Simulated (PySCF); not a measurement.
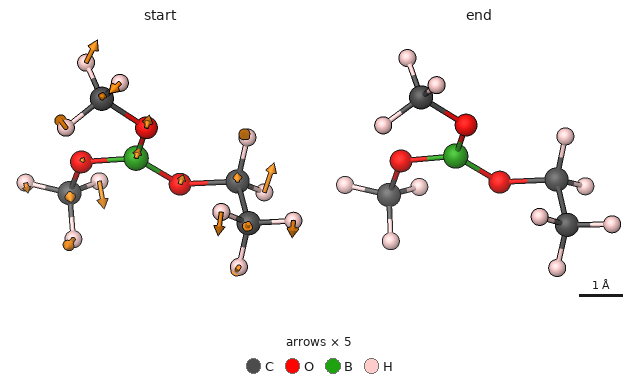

The structure of C$_{4}$H$_{11}$BO$_{3}$ before (left) and after (right) a relaxation, at one scale. The orange arrows give the displacements, 5 times their true length.

A ball-and-stick model, seen from a free direction.

The start comes from GFN2-xTB.

Theory: PBE0-D3(BJ)/def2-SVP geometry optimisation, gas phase in PySCF. 

Question: Summarise the run.

Answer: The atom that moves furthest after the best rigid fit is an H atom (0.15 Å). Largest moves by element: H 0.15 Å, C 0.07 Å, O 0.07 Å, B 0.05 Å. Among the contacts that change: C–C 1.524 → 1.513 Å, C–H 1.092 → 1.101 Å, C–O 1.410 → 1.403 Å. Over 4 geometry steps the energy falls by 0.038 eV. The run took of the order of 2.6 core-minutes on a shared host.
